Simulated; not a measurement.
# C$_{3}$H$_{4}$F$_{2}$: single-point calculation

- system: C$_{3}$H$_{4}$F$_{2}$, SMILES CC(F)=CF
- method: PBE/def2-SVP, RKS

The geometry was optimised with B3LYP/def2-SVP.

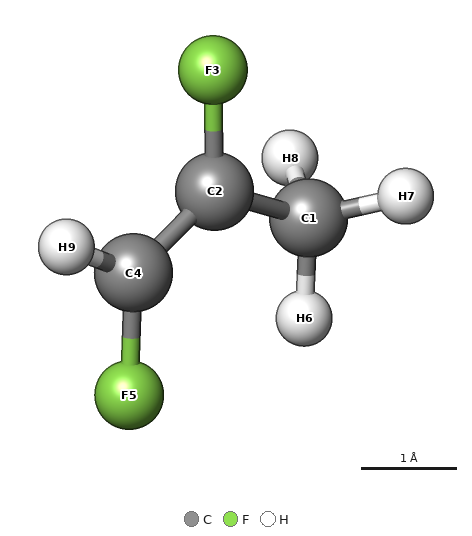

Figure 1. The structure (ball-and-stick view, seen at a tilt; atoms are numbered from 1 in the order of the input).

### Input file
```yaml
crystal:
  periodic: [false, false, false]
  atoms:
    - {symbol: C, position_ang: [-0.084714, -0.909128, -0.709802]}
    - {symbol: C, position_ang: [0.474366, 0.196610, 0.112168]}
    - {symbol: F, position_ang: [1.817058, 0.309722, 0.068946]}
    - {symbol: C, position_ang: [-0.196119, 1.067737, 0.869783]}
    - {symbol: F, position_ang: [-1.534215, 1.020403, 0.964721]}
    - {symbol: H, position_ang: [-1.178734, -0.935627, -0.622797]}
    - {symbol: H, position_ang: [0.325257, -1.879210, -0.381884]}
    - {symbol: H, position_ang: [0.188168, -0.777694, -1.770426]}
    - {symbol: H, position_ang: [0.277433, 1.860986, 1.452290]}
basis:
  gaussian: {orbitals: def2-SVP}
hamiltonian: {xc: {name: PBE}}
```

Command:
```bash
dft run in.yaml --threads 1 --pin off --max-ram 3480MiB --events-out events.jsonl --progress --plain --runs-dir runs
```

### The program's output
```
Functional definition: PBE
  name "PBE"
  parameter kappa = 0.804
  parameter beta = 0.06672455060314922
  exchange = pbe_x(kappa = kappa, mu = beta*pi^2/3)
  correlation = pbe_c(beta = beta)
1002 factors; their error is unknown
mean field evaluation 1: about -8587.2154 eV, gradient 5.0e1 eV
mean field evaluation 2: about -8583.6594 eV, gradient 6.0e1 eV
mean field evaluation 4: about -8593.1855 eV, gradient 5.2e0 eV
mean field evaluation 8: about -8593.2447 eV, gradient 1.6e-1 eV
mean field evaluation 16: about -8593.1832 eV, gradient 2.8e-4 eV
mean field -8593.18323817 eV, -315.7936593339 hartree, gradient 2.3e-5 eV, S^2 0.000000; 0 other end points of the search recorded, 0 dependent functions left out
reference -8593.18326269 eV, -315.7936602349 hartree; 20, 20 occupied and 70, 70 virtual orbitals, 1002 factors
Total energy: -8593.18326269 eV, -315.7936602349 hartree
```

### Summary

```json
{"quantity": "outcome", "value": "converged"}
{"quantity": "total energy", "value": "−315.793660 hartree"}
{"quantity": "basis functions", "value": "90"}
{"quantity": "SCF solution under orbital rotations", "value": "stable"}
{"quantity": "hardware", "value": "1 thread of Arm Neoverse V2, 24 GiB of memory available, shared host"}
{"quantity": "wall time", "value": "1.8 s"}
{"quantity": "peak memory", "value": "0.11 GiB"}
```
